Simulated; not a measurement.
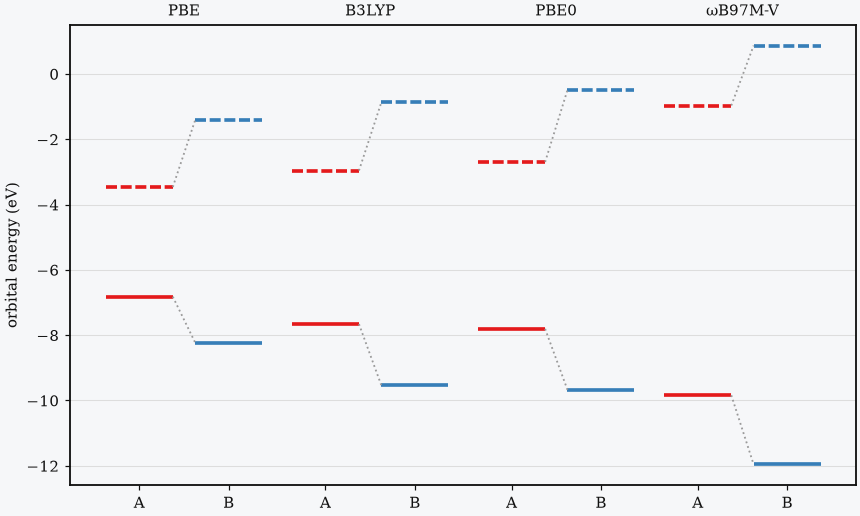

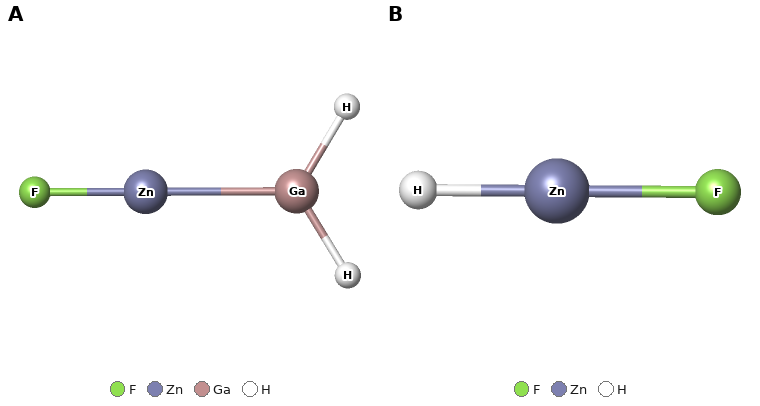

One change: A, ZnGaH₂F (SMILES [F][Zn][GaH2]), becomes B, ZnHF (SMILES [F][ZnH]). GaH₂ on Zn is replaced by H. HOMO (solid) and LUMO (dashed) computed in def2-TZVPP at PBE0-D4/def2-TZVP geometries, both minima by their frequencies, gas phase. Empty levels above zero depend strongly on the basis.

**What does the change do to HOMO and LUMO?**

PBE: the HOMO falls by 1.41 eV, the LUMO rises by 2.05 eV, and the separation goes from 3.36 to 6.81 eV. B3LYP: the HOMO falls by 1.88 eV, the LUMO rises by 2.09 eV, and the separation goes from 4.70 to 8.66 eV. PBE0: the HOMO falls by 1.87 eV, the LUMO rises by 2.21 eV, and the separation goes from 5.11 to 9.18 eV. ωB97M-V: the HOMO falls by 2.12 eV, the LUMO rises by 1.84 eV, and the separation goes from 8.87 to 12.83 eV.

**Do the functionals agree on the effect?**

They agree on the direction for both levels; the HOMO shift lies between −2.12 and −1.41 eV and the LUMO shift between 1.84 and 2.21 eV, while the separations themselves differ by up to 6.0 eV between functionals.
